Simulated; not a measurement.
**1T-CaBr2 bilayer (AA) in a perpendicular field**

Wanted: the out-of-plane response of the 1T-CaBr2 bilayer (AA). A positive field points along +c.

Program: an electronic-structure code. Level of theory: plane-wave DFT, PBE-D3(BJ), built-in PAW. Results are calculated unless marked as measured.

### Step 1. The starting structure

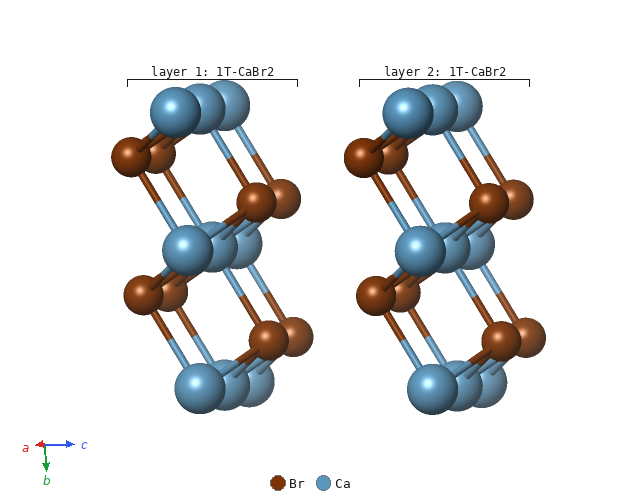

Start, viewed from the side, with the c axis across the page; bromine brown, calcium blue. 2×2×1 cells are drawn. Some periodic images of atoms are drawn too.

The cell holds 6 atoms: 4 Br and 2 Ca. Cell: a = 4.270 Å, b = 4.270 Å, c = 49.448 Å, α = 90.0°, β = 90.0°, γ = 120.0°. Regions: layer 1: 1T-CaBr2, 3 atoms (2 Br and 1 Ca); layer 2: 1T-CaBr2, 3 atoms (2 Br and 1 Ca). Vacuum lies along c.

### Step 2. Relaxing the slab

The starting cell is a guess, so the in-plane lattice and the atoms are relaxed first, with the slab cut off from its images along the normal.

File input.yaml:

```yaml
crystal:
  lattice:
    - [4.27, 0.0, 0.0]
    - [-2.135, 3.6979284742, 0.0]
    - [0.0, 0.0, 49.4478500852]
  atoms:
    - { symbol: Br, position: [0.6666666667, 0.3333333333, 0.4064888557] }
    - { symbol: Ca, position: [0.0, 0.0, 0.4370657669] }
    - { symbol: Br, position: [0.3333333333, 0.6666666667, 0.4676426782] }
    - { symbol: Br, position: [0.6666666667, 0.3333333333, 0.5323573218] }
    - { symbol: Ca, position: [0.0, 0.0, 0.5629342331] }
    - { symbol: Br, position: [0.3333333333, 0.6666666667, 0.5935111443] }
  periodic: [true, true, false]
kpoints:
  mp_grid: { grid: [12, 12, 1] }
hamiltonian:
  xc: pbe
  dispersion: d3bj
scf:
  occupations: { method: fermi_dirac, width: 0.05 }
  convergence: { dr2_threshold: 1.0e-09 }
relax:
  f_tol: 0.004
  max_steps: 90
  cell: {}
output:
  write_potential: true
  write_density: true
  volumetric_format: npy
```

Run with:

```bash
> dft run input.yaml --threads 4 --pin off --max-ram 8192MiB --backend cpu --events-out ev --progress --plain --runs-dir out
```

Numbers of over 12 decimals in the logs are rounded to 6 here.

Log:

```text
Warning: relax.cell: scf.convergence.dr2_threshold = 1e-9 eV is looser than the 1.61952178881e-10 eV advised for a relaxation that steers and ends on the stress (1e-10 eV for each atom of the cell: 6, times the square of relax.cell.stress_2d_tol = 0.05 N/m over 19.2 Å (the atoms' height at the walk's start and 5 Å past either face), 2.598e-2 GPa, over a crystal's default 0.05). What an SCF threshold leaves in a stress goes as its square root, and in the free energy as the threshold itself, and one threshold admits the most on a small cell: [figures from the program's tests cut] Set scf.convergence.dr2_threshold to 1.61952178881e-10 eV or tighter. [rest of the remark cut]
Engine: dft, x86_64-unknown-linux-gnu
Pseudopotentials: kind: paw
Pseudopotential: Br, paw, valence charge 7, recommended cutoff 420 eV (normal), Br.paw
Pseudopotential: Ca, paw, valence charge 10, recommended cutoff 420 eV (normal), Ca.paw
Functional definition: PBE
  parameter kappa = 0.804
  parameter beta = 0.066725
  exchange = pbe_x(kappa = kappa, mu = beta*pi^2/3)
  correlation = pbe_c(beta = beta)
Crystal: 6 atoms, lattice volume = 780.789 Å³
Basis set: ecut = 420 eV, 15195 PW (Γ), exchange–correlation on 60×60×720 points (8 copies of the dense FFT grid, shifted against one another)
Bands: 30, of which v1, the nominal top of the filled ones, is band 24 counted from 1 (23 counted from 0)
Symmetry: 12 space group operations
Space group: P-3m1 (ITA 164), of the structure as read, at distance tolerance 9.2e-5 Å
k-points: 19 of 144
Non-local potential: Br, projectors of the file, l = 0: 2, l = 1: 2, l = 2: 2
Non-local potential: Ca, projectors of the file, l = 0: 3, l = 1: 2, l = 2: 2
PAW form: soft (Blöchl's): semilocal exchange-correlation on the pseudo side does not see the compensation charge
PAW one-centre angular grid: Br, 110 points (default); XC on 64 Gauss nodes
PAW one-centre angular grid: Ca, 110 points (default); XC on 64 Gauss nodes
Initial density: superposition of atomic densities (neutral atoms: chi_scale 0, normalization atom), corrected by the library's trained network
Initial wavefunctions: pseudopotential atomic-orbital guess
Functional: x = pbe(κ = 0.804, μ = 0.219515), c = pbe(β = 0.066725)
SCF iter   1: F=—  HF=-14780.022363 eV  |F-HF|=—  |Δ(HF+E_count)|=         —  Δρ=3.02e-4  dr2=1.85e-3  ethr=1.77e-3  ⟨swp⟩=24.5  Hψ=6127  notcnv=0
preconditioner: auto → Resta (q_TF=auto, 1.714 Å⁻¹)  ε∞=1.6  [insulator: Δε(μ)=4.782 eV  Ē_g=9.827 eV  σ=0.050 eV  W_gap=1.00  n_scr=44 (ndim 8)  ℏωp=7.5 eV  f_vac=0.738  D(μ)=0.00/eV (n_scr^D=0)  ε∞_Penn≈1.6  vacuum switching on, ρ_ref=7.0e-3 e/Å³]
SCF iter   2: F=—  HF=-14780.024259 eV  |F-HF|=—  |Δ(HF+E_count)|=   1.90e-3  Δρ=1.50e-4  dr2=2.57e-4  ethr=3.85e-6  ⟨swp⟩=3.6  Hψ=1674  notcnv=0  defer=23
SCF iter   3: F=—  HF=-14780.024371 eV  |F-HF|=—  |Δ(HF+E_count)|=   1.12e-4  Δρ=7.34e-5  dr2=4.64e-5  ethr=5.35e-7  ⟨swp⟩=2.6  Hψ=958  notcnv=0  defer=23
SCF iter   4: F=—  HF=-14780.024473 eV  |F-HF|=—  |Δ(HF+E_count)|=   1.03e-4  Δρ=2.20e-5  dr2=3.86e-6  ethr=9.67e-8  ⟨swp⟩=3.1  Hψ=1094  notcnv=0  defer=23
SCF iter   5: F=—  HF=-14780.024144 eV  |F-HF|=—  |Δ(HF+E_count)|=   3.29e-4  Δρ=6.72e-6  dr2=2.89e-7  ethr=8.05e-9  ⟨swp⟩=2.9  Hψ=1063  notcnv=0  defer=24
SCF iter   6: F=—  HF=-14780.024145 eV  |F-HF|=—  |Δ(HF+E_count)|=   8.05e-7  Δρ=1.25e-6  dr2=2.89e-8  ethr=6.02e-10  ⟨swp⟩=2.9  Hψ=1234  notcnv=0  defer=24
SCF iter   7: F=—  HF=-14780.024145 eV  |F-HF|=—  |Δ(HF+E_count)|=   3.57e-9  Δρ=3.88e-7  dr2=2.42e-9  ethr=6.03e-11  ⟨swp⟩=2.5  Hψ=923  notcnv=0  defer=24
SCF iter   8: F=-14780.024145 eV  HF=-14780.024145 eV  |F-HF|=1.90e-9  |Δ(HF+E_count)|=   7.03e-9  Δρ=1.03e-7  dr2=1.04e-10  ethr=2.08e-12  ⟨swp⟩=10.4  Hψ=4071  notcnv=0
SCF 1 converged in 8 iterations: F = -14780.024145 eV  dr2 = 1.04e-10
  greatest PAW one-centre occupation: 0.995 electrons in one spin orbital (limit 2), on the Ca atom at site 4 (counted from 0), in its partial waves of l = 0
relax step   1: F+E_penalty+E_count = -14780.02414519 eV  Δ(F+E_penalty+E_count) = +0.000e0 eV  max|allowed force component| = 1.588e-1 eV/Å  Δτ_max = 0.0000 Å  P = -0.078 N/m  Ω = 780.789 Å³  fix = [c, alpha, beta]  reactions: c +0.000 N/m  (8 SCF iters, accepted)
Crystal: 6 atoms, lattice volume = 767.520 Å³
Basis set: ecut = 420 eV, 14919 PW (Γ), exchange–correlation on 60×60×720 points (8 copies of the dense FFT grid, shifted against one another)
Initial density: handed on by an earlier stage of this run
Initial wavefunctions: those handed on with the density
iter 1 solved again at ethr=9.47e-5 eV; its pass at ethr=3.10e-3 eV (dr2=4.54e-2 eV) is discarded
SCF iter   1: F=—  HF=-14780.026548 eV  |F-HF|=—  |Δ(HF+E_count)|=         —  Δρ=1.79e-3  dr2=3.75e-2  ethr=9.47e-5  ⟨swp⟩=2.4  Hψ=4672  notcnv=0
preconditioner: auto → Resta (q_TF=auto, 1.719 Å⁻¹)  ε∞=1.6  [insulator: Δε(μ)=4.641 eV  Ē_g=9.828 eV  σ=0.050 eV  W_gap=1.00  n_scr=44 (ndim 8)  ℏωp=7.6 eV  f_vac=0.738  D(μ)=0.00/eV (n_scr^D=0)  ε∞_Penn≈1.6  vacuum switching on, ρ_ref=7.0e-3 e/Å³]
SCF iter   2: F=—  HF=-14780.022717 eV  |F-HF|=—  |Δ(HF+E_count)|=   3.83e-3  Δρ=8.70e-4  dr2=4.57e-3  ethr=7.81e-5  ⟨swp⟩=2.6  Hψ=929  notcnv=0
SCF iter   3: F=—  HF=-14780.023670 eV  |F-HF|=—  |Δ(HF+E_count)|=   9.53e-4  Δρ=3.89e-4  dr2=1.14e-3  ethr=9.52e-6  ⟨swp⟩=2.5  Hψ=968  notcnv=0
SCF iter   4: F=—  HF=-14780.024082 eV  |F-HF|=—  |Δ(HF+E_count)|=   4.12e-4  Δρ=5.96e-5  dr2=6.57e-5  ethr=2.38e-6  ⟨swp⟩=2.6  Hψ=987  notcnv=0
SCF iter   5: F=—  HF=-14780.024108 eV  |F-HF|=—  |Δ(HF+E_count)|=   2.59e-5  Δρ=2.85e-5  dr2=7.31e-6  ethr=1.37e-7  ⟨swp⟩=2.8  Hψ=1063  notcnv=0
SCF iter   6: F=—  HF=-14780.024106 eV  |F-HF|=—  |Δ(HF+E_count)|=   1.88e-6  Δρ=7.41e-6  dr2=4.09e-7  ethr=1.52e-8  ⟨swp⟩=2.7  Hψ=1038  notcnv=0
SCF iter   7: F=—  HF=-14780.023768 eV  |F-HF|=—  |Δ(HF+E_count)|=   3.38e-4  Δρ=1.64e-6  dr2=1.95e-8  ethr=8.51e-10  ⟨swp⟩=2.7  Hψ=1162  notcnv=0
SCF iter   8: F=—  HF=-14780.023768 eV  |F-HF|=—  |Δ(HF+E_count)|=   3.12e-8  Δρ=4.04e-7  dr2=1.49e-9  ethr=4.06e-11  ⟨swp⟩=2.5  Hψ=1102  notcnv=0
SCF iter   9: F=-14780.023768 eV  HF=-14780.023768 eV  |F-HF|=4.73e-11  |Δ(HF+E_count)|=   1.20e-9  Δρ=8.57e-8  dr2=8.34e-11  ethr=2.08e-12  ⟨swp⟩=10.2  Hψ=4165  notcnv=0
SCF 2 converged in 9 iterations: F = -14780.023768 eV  dr2 = 8.34e-11
[...]
SCF iter   3: F=—  HF=-14780.042653 eV  |F-HF|=—  |Δ(HF+E_count)|=   1.38e-3  Δρ=3.87e-4  dr2=1.52e-3  ethr=9.31e-6  ⟨swp⟩=2.6  Hψ=1007  notcnv=0
SCF iter   4: F=—  HF=-14780.042854 eV  |F-HF|=—  |Δ(HF+E_count)|=   2.02e-4  Δρ=5.51e-5  dr2=4.45e-5  ethr=3.17e-6  ⟨swp⟩=2.8  Hψ=996  notcnv=0
SCF iter   5: F=—  HF=-14780.042865 eV  |F-HF|=—  |Δ(HF+E_count)|=   1.06e-5  Δρ=2.42e-5  dr2=3.68e-6  ethr=9.26e-8  ⟨swp⟩=3.1  Hψ=1119  notcnv=0
SCF iter   6: F=—  HF=-14780.042534 eV  |F-HF|=—  |Δ(HF+E_count)|=   3.31e-4  Δρ=6.39e-6  dr2=2.90e-7  ethr=7.67e-9  ⟨swp⟩=2.8  Hψ=1015  notcnv=0
SCF iter   7: F=—  HF=-14780.042534 eV  |F-HF|=—  |Δ(HF+E_count)|=   3.45e-7  Δρ=1.17e-6  dr2=1.06e-8  ethr=6.03e-10  ⟨swp⟩=2.8  Hψ=1081  notcnv=0
SCF iter   8: F=-14780.042535 eV  HF=-14780.042535 eV  |F-HF|=3.57e-10  |Δ(HF+E_count)|=   1.91e-8  Δρ=2.30e-7  dr2=8.00e-10  ethr=2.08e-12  ⟨swp⟩=11.6  Hψ=4653  notcnv=0
SCF 3 converged in 8 iterations: F = -14780.042535 eV  dr2 = 8.00e-10
relax step   3: F+E_penalty+E_count = -14780.04253451 eV  Δ(F+E_penalty+E_count) = -1.839e-2 eV  max|allowed force component| = 1.628e-2 eV/Å  Δτ_max = 0.0720 Å  P = -0.455 N/m  Ω = 770.833 Å³  energy of the carried Pulay correction = +1.392e-4 eV  fix = [c, alpha, beta]  reactions: c -0.000 N/m  (8 SCF iters, accepted)
[...]
relax step   4: F+E_penalty+E_count = -14780.04398688 eV  Δ(F+E_penalty+E_count) = -1.452e-3 eV  max|allowed force component| = 2.288e-2 eV/Å  Δτ_max = 0.0113 Å  P = -0.344 N/m  Ω = 767.283 Å³  energy of the carried Pulay correction = +1.892e-4 eV  fix = [c, alpha, beta]  reactions: c -0.000 N/m  (6 SCF iters, accepted)
[...]
relax step   5: F+E_penalty+E_count = -14780.04541386 eV  Δ(F+E_penalty+E_count) = -1.427e-3 eV  max|allowed force component| = 1.212e-2 eV/Å  Δτ_max = 0.0094 Å  P = -0.062 N/m  Ω = 760.777 Å³  energy of the carried Pulay correction = +2.816e-4 eV  fix = [c, alpha, beta]  reactions: c -0.000 N/m  (7 SCF iters, accepted)
[...]
relax step   6: F+E_penalty+E_count = -14780.04551222 eV  Δ(F+E_penalty+E_count) = -9.836e-5 eV  max|allowed force component| = 2.920e-3 eV/Å  Δτ_max = 0.0061 Å  P = +0.009 N/m  Ω = 760.008 Å³  energy of the carried Pulay correction = +2.925e-4 eV  fix = [c, alpha, beta]  reactions: c +0.000 N/m  (6 SCF iters, accepted)
[...]
relax step   7: F+E_penalty+E_count = -14780.04552557 eV  Δ(F+E_penalty+E_count) = -1.335e-5 eV  max|allowed force component| = 5.784e-4 eV/Å  Δτ_max = 0.0046 Å  P = +0.001 N/m  Ω = 759.836 Å³  energy of the carried Pulay correction = +2.950e-4 eV  fix = [c, alpha, beta]  reactions: c +0.000 N/m  (7 SCF iters, accepted)
Initial wavefunctions: pseudopotential atomic-orbital guess (no wavefunctions were taken with the density)
iter 1 solved again at ethr=3.43e-7 eV; its pass at ethr=3.10e-3 eV (dr2=1.64e-4 eV) is discarded
SCF iter   1: F=—  HF=-14780.045530 eV  |F-HF|=—  |Δ(HF+E_count)|=         —  Δρ=1.00e-5  dr2=9.98e-8  ethr=3.43e-7  ⟨swp⟩=6.7  Hψ=8641  notcnv=0
eigensolver tolerance schedule: the retry pair's looser diagonalisation over-reported the residual by 1646.29 of it (diagonalisation noise at 0.22 of the residual, at the tolerance the schedule requests for it); recorded, not acted on — ethr = c·dr2/N_el stays at c = 1.0e-1
SCF iter   2: F=—  HF=-14780.045213 eV  |F-HF|=—  |Δ(HF+E_count)|=   3.17e-4  Δρ=4.96e-6  dr2=2.36e-8  ethr=2.08e-10  ⟨swp⟩=3.9  Hψ=1707  notcnv=0
SCF iter   3: F=—  HF=-14780.045213 eV  |F-HF|=—  |Δ(HF+E_count)|=   7.64e-8  Δρ=4.83e-7  dr2=2.02e-9  ethr=4.92e-11  ⟨swp⟩=2.0  Hψ=1025  notcnv=0
SCF iter   4: F=-14780.045213 eV  HF=-14780.045213 eV  |F-HF|=3.64e-11  |Δ(HF+E_count)|=  2.33e-10  Δρ=1.78e-7  dr2=9.37e-11  ethr=2.08e-12  ⟨swp⟩=16.4  Hψ=4816  notcnv=0
SCF 8 converged in 4 iterations: F = -14780.045213 eV  dr2 = 9.37e-11
relax step   8: F+E_penalty+E_count = -14780.04521308 eV  Δ(F+E_penalty+E_count) = +3.125e-4 eV  max|allowed force component| = 5.861e-4 eV/Å  Δτ_max = 0.0000 Å  P = +0.003 N/m  Ω = 759.836 Å³  fix = [c, alpha, beta]  reactions: c +0.000 N/m  stress off target by 2.56e-3 N/m on what of the cell is left free  SCF on the basis re-selected at this cell (its energy is not comparable with the rows above)  (4 SCF iters)
basis re-selected at this cell: Δ(F+E_penalty+E_count) = +3.125e-4 eV, ΔP = +0.001 N/m vs the last step (what re-selecting the basis moved, of the pressure what is left beyond the Pulay correction that the steps carried, after the strain that the cell walked since its last selection, with what the two solves' SCF thresholds leave and, on support functions, any second-order correction that the steps lacked; it is no m [...]
WARN: The output density's exchange-correlation potential varies sharply where the density is thin. Do not read a vacuum level from v_tot or v_xc, or from such a field of the output density. On a cell that repeats whose density bears no net charge and no dipole along the vacuum's axis use v_es (v_loc + v_h of the components); under efield.dipole_correction with no amplitude use v_es + v_field, which holds any externa [...]
SCF converged after 4 iterations
Free energy (F): -14780.045213 eV
Harris-Foulkes:  -14780.045213 eV  (|F-HF|=3.64e-11)
Internal energy: -14780.045213 eV  (E = F + TS)
E sigma→0 (E₀):  -14780.045213 eV
Fermi energy:    -5.044367 eV
--- Per-component energies (eV) ---
  E_band       = -877.388096
  E_kinetic    = 1091.409140
  E_local      = -117316.754634  (includes V_loc(G=0)·N_el)
  E_nonlocal   = 408.388213
  E_hartree    = 57937.295679
  E_xc         = -1334.929958
  E_vxc        = -759.669319  (∫ρ·V_xc dr)
  E_paw        = -10703.152237  (= ΣΔE_a)
  E_vpaw       = -175.352535  (= ΣTr[D̂ρ^β])
  E_aug_tail   = -0.000012  (compensation charges beyond the density's cutoff)
  E_ewald      = 55138.944188
  E_disp       = -1.245593  (pairwise vdW)
  E_smearing   = -0.000000  (= −TS)
  E_closure    = 0.000000  (closes the sum)
  Σ components = -14780.045213   (vs F -14780.045213, Δ=0.00e0)
--- Forces (eV/Å), atoms counted from 1 ---
  atom   1  Br     0.00000000     0.00000000     0.00010303
  atom   2  Ca    -0.00000000    -0.00000000    -0.00058605
  atom   3  Br     0.00000000    -0.00000000     0.00024316
  atom   4  Br     0.00000000     0.00000000    -0.00024316
  atom   5  Ca    -0.00000000     0.00000000     0.00058605
  atom   6  Br    -0.00000000    -0.00000000    -0.00010303
  max |Σ_I F_I| component: 4.63e-18 eV/Å
--- 2D stress c σ (N/m, compression-positive) ---
        0.002561       0.000000      -0.000000
       -0.000000       0.002561      -0.000000
       -0.000000      -0.000000       0.000000
  P = ½ c Tr σ = 0.0026 N/m
--- Band table (eV; the first three rows and the last of 19) ---
  k-point 0: bands = [... 20 lower, -7.6348, -7.5702, -7.5702, -7.4674, -2.3618, -2.0084, -1.8655, -1.8655, ... 2 higher]
  k-point 1: bands = [... 20 lower, -7.7053, -7.6762, -7.6045, -7.4346, -2.1654, -1.9690, -1.8896, -1.8130, ... 2 higher]
  k-point 2: bands = [... 20 lower, -7.7833, -7.7342, -7.6975, -7.4558, -2.1753, -2.0917, -1.5860, -1.5584, ... 2 higher]
  k-point 18: bands = [... 20 lower, -8.2368, -8.2368, -8.0089, -8.0089, -1.6278, -1.4617, -1.4001, -1.4001, ... 2 higher]
--- Relaxed structure (7 steps of the walk, 6 accepted, 1 SCFs on fresh bases) ---
  F+E_penalty+E_count = -14780.04521308 eV   max|allowed force component| = 5.861e-4 eV/Å   (the final SCF, on the basis selected at the relaxed cell)
  cell:  # Å, volume = 759.8356 Å³
    - [4.212315, 0, 0]
    - [-2.106157, 3.647972, 0]
    - [0, 0, 49.4478500852]
  atoms:
    - { symbol: Br, position: [0.666667, 0.333333, 0.404691] }
    - { symbol: Ca, position: [0, 0, 0.436632] }
    - { symbol: Br, position: [0.333333, 0.666667, 0.468430] }
    - { symbol: Br, position: [0.666667, 0.333333, 0.531570] }
    - { symbol: Ca, position: [0, 0, 0.563368] }
    - { symbol: Br, position: [0.333333, 0.666667, 0.595309] }
```

Wall time 2.6 min (4 threads of Intel Xeon at 2.50GHz (Skylake/Cascade Lake), shared host); peak memory 1.3 GiB.

Relaxation path:

```csv
step,energy less that of the first step (eV),largest force component (eV/Å),volume (Å³)
1,0.0000,0.1588,780.79
2,0.0004,0.2311,767.52
3,-0.0184,0.0163,770.83
4,-0.0198,0.0229,767.28
5,-0.0213,0.0121,760.78
6,-0.0214,0.0029,760.01
7,-0.0214,0.0006,759.84
8*,-0.0211,0.0006,759.84
```

Relaxation steps marked * repeat the geometry before them on a plane-wave basis chosen anew for their cell, so energy and pressure can jump there. Relaxation step 2 was tried and not accepted.

Forces are held to the 12 operations that the run works with; a distortion that breaks them can't arise in this run.

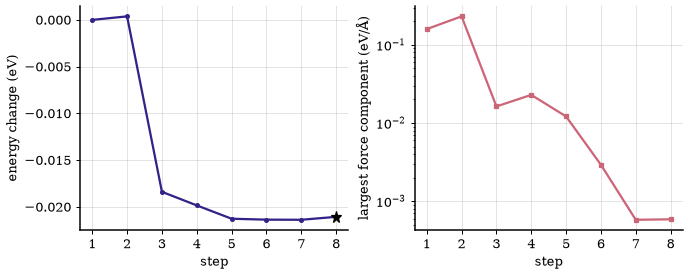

Energy and largest force along the relaxation. Stars mark steps on a basis chosen anew.

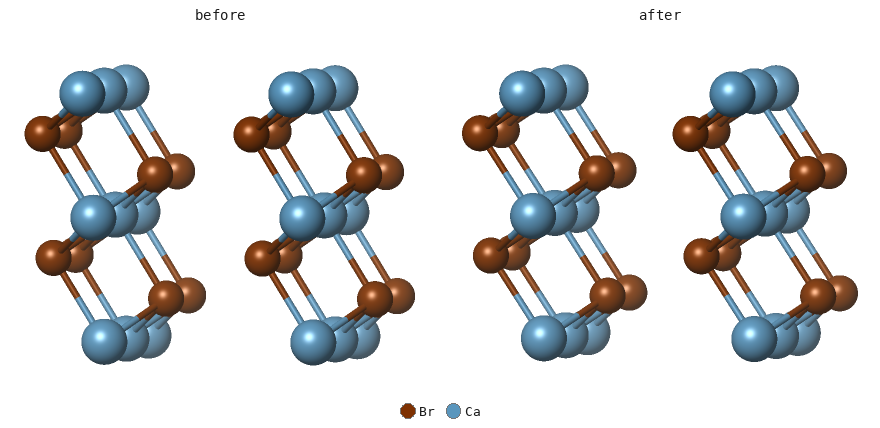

The structure before and after the relaxation, drawn at the same scale.

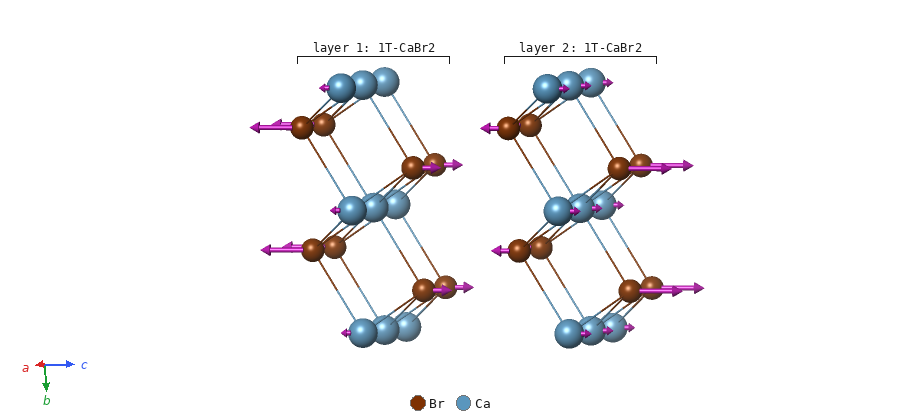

Displacements in the relaxation, exaggerated, measured against the changing cell; the longest in the cell stands for 0.09 Å. 2×2×1 cells are drawn. Some periodic images of atoms are drawn too.

```csv
cell as run,before,after,change
a (Å),4.270,4.212,-1.4 %
b (Å),4.270,4.212,-1.4 %
```

The atoms that moved most (Å, along periodic axes as changes of fractional coordinates times the final cell, across vacuum about the mean position):

```csv
atom,dx,dy,dz,length
Br6,0.000,0.000,0.089,0.089
Br1,0.000,0.000,-0.089,0.089
Br4,0.000,0.000,-0.039,0.039
Br3,0.000,0.000,0.039,0.039
Ca2,0.000,0.000,-0.021,0.021
Ca5,0.000,0.000,0.021,0.021
```

Final coordinates:

```xyz
6
Lattice="4.2123 0.0000 0.0000 -2.1062 3.6480 0.0000 0.0000 0.0000 49.4479" Properties=species:S:1:pos:R:3
Br    2.1062    1.2160   20.0111
Ca    0.0000    0.0000   21.5905
Br    0.0000    2.4320   23.1628
Br    2.1062    1.2160   26.2850
Ca    0.0000    0.0000   27.8573
Br    0.0000    2.4320   29.4367
```

Numbers from this step:

```yaml
gap_on_the_k_mesh: 4.733 eV
```

The lattice constant a goes from 4.270 to 4.212 Å.

[end of part 1 of 2]

[Logs are printed without paths, hosts, clocks, repeated set-up lines and the standing remarks that a program may print on its own settings, such as how far it seeks lower states.]

[Hosts, paths, dates, database ids (printed as entryN), source tags and the programs' standing remarks are cut or masked in the printed files.]

[Maps of the electrostatic potential energy from the program leave out the sawtooth potential of an applied field or a dipole correction, so their vacuum need not be flat; planar profiles and work functions include it.]
